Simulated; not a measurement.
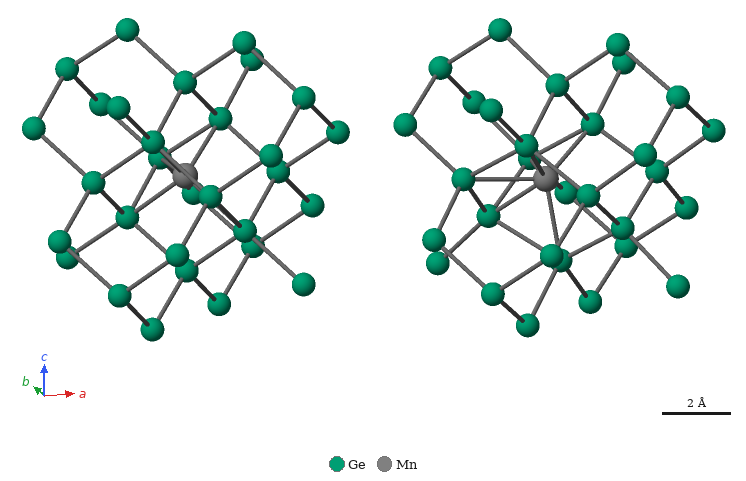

Two geometries of a defect cell of composition Ge64Mn (cell charge −1), drawn at one scale. One is the start of a relaxation, the other its converged end. The picture is a ball-and-stick view of the atoms within 5.0 Å of the atom that moves most (axes of the cell of the calculation (origin shifted)), seen slightly off an axis.

Computed with DFT, PBEsol, PAW, plane waves. (plane-wave cutoff 420 eV; k-point mesh 1 × 1 × 1; mesh shifted by (0.25, 0.25, 0.25); no spin polarisation; atoms relaxed in a fixed cell; force threshold 0.03 eV/Å; at most 80 steps)

### Which of the two is the end point?

The right one is the relaxed one. After 14 geometry steps the energy has fallen by 0.534 eV per cell of the calculation. Largest force component: 0.69 eV/Å at the start, 0.027 eV/Å at the end. The atom that moves furthest is the Mn atom (0.39 Å along [−3 2 −1]). By element the largest moves are Mn 0.39 Å, Ge 0.37 Å. The cell doesn't change. Some distances before and after: Ge–Mn 2.861 → 2.486 Å, Ge–Mn 2.511 → 2.844 Å, Ge–Mn 2.829 → 2.556 Å, Ge–Ge 2.461 → 2.642 Å. Among the angles between lasting bonds that change: Ge–Ge–Mn 71.7° → 87.2°, Ge–Ge–Ge 110.1° → 125.5°, Ge–Ge–Ge 110.0° → 96.3°.

Limits of the set-up: an element that often carries a moment was run without spin polarisation; the cell is charged, on a uniform background, and energies carry no finite-size correction.

Run time: the PBEsol relaxation behind this (65 atoms in its input) took 13 s of wall time on one NVIDIA GB200 GPU, with 8 threads of Arm Neoverse V2. Launch command: `dft run in.yaml --threads 8 --pin off --max-ram 118750MiB --runs-dir r --events-out ev --progress --plain --backend cuda --devices 0, --max-vram 170GiB`. The host was shared with other jobs. The program was a development build.
